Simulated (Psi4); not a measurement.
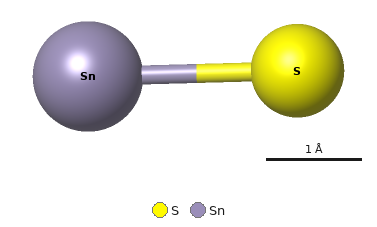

Fig. 1: The structure (ball-and-stick view, seen at a tilt). Sticks mark near contacts. Bond lengths as drawn: S–Sn 2.21 Å.

Run report: SnS, single-point calculation

The run: single-point calculation of SnS. Method and program: QCISD/def2-TZVPP, RHF (Psi4 1.11).

**Input (input.inp)**
```
memory 1.6 GB

molecule molecule1 {
  0 1
  S      0.00000000     0.00000000     0.00000000
  Sn     0.00000000     0.00000000     4.17445414
  units au
  no_reorient
  no_com
}

set basis def2-TZVPP
set reference rhf
set num_frozen_docc 9
set scf_type pk
set basis_guess STO-3G

energy('qcisd')
```

Hardware: 1 thread of AMD EPYC (Zen 4), 16 GiB of memory available, shared host.

Command:
```bash
psi4 -i input.inp -o input.out -n 1
```

**The program's output**
```
Psi4 1.11 release

  //>>>>>>>>>>>>>>>>>>>>>>>>>>>>>>>>>>>//
  //      Guess SCF, STO-3G Basis      //
  //<<<<<<<<<<<<<<<<<<<<<<<<<<<<<<<<<<<//

   => Loading Basis Set <=

    Name: STO-3G
    Role: ORBITAL
    Keyword: BASIS

         ---------------------------------------------------------
                           SCF Castup computation
         ---------------------------------------------------------
                                   SCF
                              RHF Reference
                        1 Threads,   1525 MiB Core
         ---------------------------------------------------------

  ==> Geometry <==

    Molecular point group: c2v
    Full point group: C_inf_v

    Geometry (in Bohr), charge = 0, multiplicity = 1:

       Center              X                  Y                   Z               Mass
    ------------   -----------------  -----------------  -----------------  -----------------
         S            0.000000000000     0.000000000000     0.000000000000    31.972071174400
         SN           0.000000000000     0.000000000000     4.174454140000   119.902201630000

  Running in c2v symmetry.

  Rotational constants: A = ************  B =      0.02881  C =      0.02881 [cm^-1]
  Rotational constants: A = ************  B =    863.75065  C =    863.75065 [MHz]
  Nuclear repulsion =  191.641822659956205

  Charge       = 0
  Multiplicity = 1
  Electrons    = 66
  Nalpha       = 33
  Nbeta        = 33

  ==> Algorithm <==

  SCF Algorithm Type is PK.
  DIIS enabled.
  MOM disabled.
  Fractional occupation disabled.
  Guess Type is SAD.
  Energy threshold   = 1.00e-08
  Density threshold  = 1.00e-08
  Integral threshold = 1.00e-12

  ==> Primary Basis <==

  Basis Set: STO-3G
    Blend: STO-3G
    Number of shells: 16
    Number of basis functions: 36
    Number of Cartesian functions: 38
    Spherical Harmonics?: true
    Max angular momentum: 2

  ==> Integral Setup <==

  Using in-core PK algorithm.
   Calculation information:
      Number of atoms:                   2
      Number of AO shells:              16
      Number of primitives:             48
      Number of atomic orbitals:        38
      Number of basis functions:        36

      Integral cutoff                 1.00e-12
      Number of threads:                 1

  Performing in-core PK
  Using 444222 doubles for integral storage.
  We computed 7007 shell quartets total.
  Whereas there are 9316 unique shell quartets.

  ==> DiskJK: Disk-Based J/K Matrices <==

    J tasked:                  Yes
    K tasked:                  Yes
    wK tasked:                  No
    Memory [MiB]:             1144
    Schwarz Cutoff:          1E-12

  Minimum eigenvalue in the overlap matrix is 3.2327806300E-01.
  Reciprocal condition number of the overlap matrix is 1.8015316967E-01.
    Using symmetric orthogonalization.

  ==> Pre-Iterations <==

  SCF Guess: Superposition of Atomic Densities via on-the-fly atomic UHF (no occupation information).

   -------------------------
    Irrep   Nso     Nmo
   -------------------------
     A1        18      18
     A2         2       2
     B1         8       8
     B2         8       8
   -------------------------
    Total      36      36
   -------------------------

  ==> Iterations <==

                        Total Energy        Delta E     RMS |[F,P]|

   @RHF iter SAD: -6353.22936776130609   -6.35323e+03   0.00000e+00
   @RHF iter   1: -6355.67486266083051   -2.44549e+00   4.22466e-02 DIIS/ADIIS
   @RHF iter   2: -6356.08085504122391   -4.05992e-01   2.19173e-02 DIIS/ADIIS
   @RHF iter   3: -6356.44230338560283   -3.61448e-01   2.78841e-03 DIIS/ADIIS
   @RHF iter   4: -6356.44860249070189   -6.29911e-03   1.14669e-03 DIIS/ADIIS
   @RHF iter   5: -6356.44941832978202   -8.15839e-04   5.93280e-04 DIIS/ADIIS
   @RHF iter   6: -6356.44966815223870   -2.49822e-04   9.55122e-05 DIIS
   @RHF iter   7: -6356.44967219979299   -4.04755e-06   1.31247e-05 DIIS
   @RHF iter   8: -6356.44967227785492   -7.80619e-08   1.81224e-06 DIIS
   @RHF iter   9: -6356.44967227931284   -1.45792e-09   3.23935e-07 DIIS
   @RHF iter  10: -6356.44967227936922   -5.63887e-11   1.89777e-08 DIIS
   @RHF iter  11: -6356.44967227936650    2.72848e-12   3.43604e-09 DIIS
  Energy and wave function converged.

  ==> Post-Iterations <==

    Orbital Energies [Eh]
    ---------------------

    Doubly Occupied:

       1A1  -1029.815922     2A1  -153.451364     1B1  -145.280329
       1B2  -145.280329     3A1  -145.279665     4A1   -90.574227
       5A1   -29.532904     2B2   -26.515445     2B1   -26.515445
       6A1   -26.513222     1A2   -18.118153     7A1   -18.118153
       3B1   -18.115797     3B2   -18.115797     8A1   -18.114432
       9A1    -8.502878    10A1    -6.133605     4B1    -6.131225
       4B2    -6.131225    11A1    -4.755675     5B1    -3.509714
       5B2    -3.509714    12A1    -3.501309    13A1    -0.848144
       2A2    -0.830375    14A1    -0.830375     6B1    -0.823218
       6B2    -0.823218    15A1    -0.743470    16A1    -0.365504
       7B1    -0.201118     7B2    -0.201118    17A1    -0.197600

    Virtual:

       8B2     0.186437     8B1     0.186437    18A1     0.463809

    Final Occupation by Irrep:
             A1    A2    B1    B2
    DOCC [    17,    2,    7,    7 ]
    NA   [    17,    2,    7,    7 ]
    NB   [    17,    2,    7,    7 ]

  @RHF Final Energy: -6356.44967227936650

   => Energetics <=

    Nuclear Repulsion Energy =            191.6418226599562047
    One-Electron Energy =               -9181.4216472341722692
    Two-Electron Energy =                2633.3301522948495403
    Total Energy =                      -6356.4496722793664958

Computation Completed

  //>>>>>>>>>>>>>>>>>>>>>>>>>>>>>>>>>>>//
  //                SCF                //
  //<<<<<<<<<<<<<<<<<<<<<<<<<<<<<<<<<<<//

   => Loading Basis Set <=

    Name: DEF2-TZVPP
    Role: ORBITAL
    Keyword: BASIS

    !!!  WARNING: ECP capability is in beta. Please check occupations closely.  !!!

         ---------------------------------------------------------
                                   SCF
                              RHF Reference
                        1 Threads,   1525 MiB Core
         ---------------------------------------------------------

  ==> Geometry <==

    Molecular point group: c2v
    Full point group: C_inf_v

    Geometry (in Bohr), charge = 0, multiplicity = 1:

       Center              X                  Y                   Z               Mass
    ------------   -----------------  -----------------  -----------------  -----------------
         S            0.000000000000     0.000000000000     0.000000000000    31.972071174400
         SN           0.000000000000     0.000000000000     4.174454140000   119.902201630000

  Running in c2v symmetry.

  Rotational constants: A = ************  B =      0.02881  C =      0.02881 [cm^-1]
  Rotational constants: A = ************  B =    863.75065  C =    863.75065 [MHz]
  Nuclear repulsion =   84.322401970380739

  Charge       = 0
  Multiplicity = 1
  Electrons    = 38
  Nalpha       = 19
  Nbeta        = 19

  ==> Algorithm <==

  SCF Algorithm Type is PK.
  DIIS enabled.
  MOM disabled.
  Fractional occupation disabled.
  Guess Type is SAD.
  Energy threshold   = 1.00e-08
  Density threshold  = 1.00e-08
  Integral threshold = 1.00e-12

  ==> Primary Basis <==

  Basis Set: DEF2-TZVPP
    Blend: DEF2-TZVPP
    Number of shells: 30
    Number of basis functions: 92
    Number of Cartesian functions: 107
    Spherical Harmonics?: true
    Max angular momentum: 3

  Core potential: DEF2-TZVPP
    Number of shells: 4
    Number of ECP primitives: 18
    Number of ECP core electrons: 28
    Max angular momentum: 3

  Computing basis projection from STO-3G to DEF2-TZVPP

psi4.driver.p4util.exceptions.ValidationError: Projecting from basis (STO-3G) with (0) ECP electrons to basis (DEF2-TZVPP) with (28) ECP electrons will be a disaster. Select a compatible cast-up basis with `set guess_basis YOUR_BASIS_HERE`.

Printing out the relevant lines from the Psithon --> Python processed input file:
    core.set_global_option("BASIS", "def2-TZVPP")
    core.set_global_option("REFERENCE", "rhf")
    core.set_global_option("NUM_FROZEN_DOCC", 9)
    core.set_global_option("SCF_TYPE", "pk")
    core.set_global_option("BASIS_GUESS", "STO-3G")
--> energy('qcisd')

!----------------------------------------------------------------------------------!
!                                                                                  !
!  Projecting from basis (STO-3G) with (0) ECP electrons to basis (DEF2-TZVPP)     !
!     with (28) ECP electrons will be a disaster. Select a compatible cast-up      !
!     basis with `set guess_basis YOUR_BASIS_HERE`.                                !
!                                                                                  !
!----------------------------------------------------------------------------------!

    Psi4 run time: 0:00:00.51
```

**What the run reported**

| quantity | value |
| --- | --- |
| outcome | refused by the program |

**What went wrong**

Settings chosen away from the usual ones: basis_guess set to STO-3G. The program refused the input: “Projecting from basis (STO-3G) with (0) ECP electrons to basis (DEF2-TZVPP) with (28) ECP electrons will be a disaster. Select a compatible cast-up basis with `set guess_basis YOUR_BASIS_HERE`.”

Time and hardware: the Psi4 run behind this (2 atoms in its input) lasted 1.3 s of wall time on one thread of AMD EPYC 9R14 (Zen 4). The machine was shared, so the time is rough.
